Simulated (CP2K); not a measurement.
# Silicon tetrachloride: bond lengths and angles

Silicon tetrachloride (SiCl₄), its geometry optimised with PBE in CP2K.

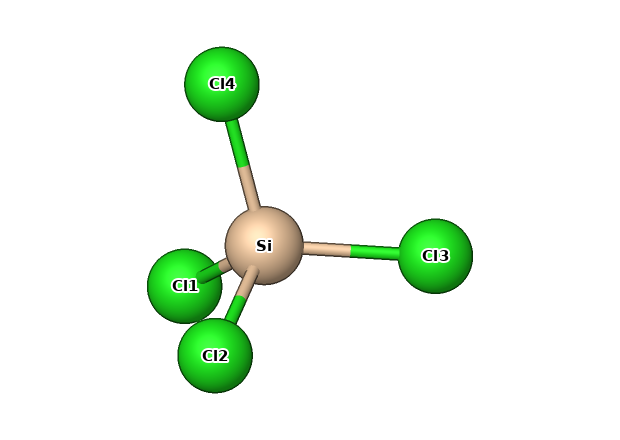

The atoms don't lie in one plane. All four bonds measure 2.034 Å. The four neighbours of Si form a tetrahedron.

| bond | length (Å) |
| --- | --- |
| Cl1–Si | 2.034 |
| Si–Cl2 | 2.034 |
| Si–Cl3 | 2.034 |
| Si–Cl4 | 2.034 |

| angle | degrees |
| --- | --- |
| Cl1–Si–Cl2 | 109.5 |
| Cl1–Si–Cl3 | 109.5 |
| Cl1–Si–Cl4 | 109.5 |
| Cl2–Si–Cl3 | 109.5 |
| Cl2–Si–Cl4 | 109.5 |
| Cl3–Si–Cl4 | 109.5 |

Measured cost: 25 s on 2 threads of Arm Neoverse V2, shared host (CP2K, relaxation, PBE, Cl4Si, 5 atoms, basis TZV2P-MOLOPT).
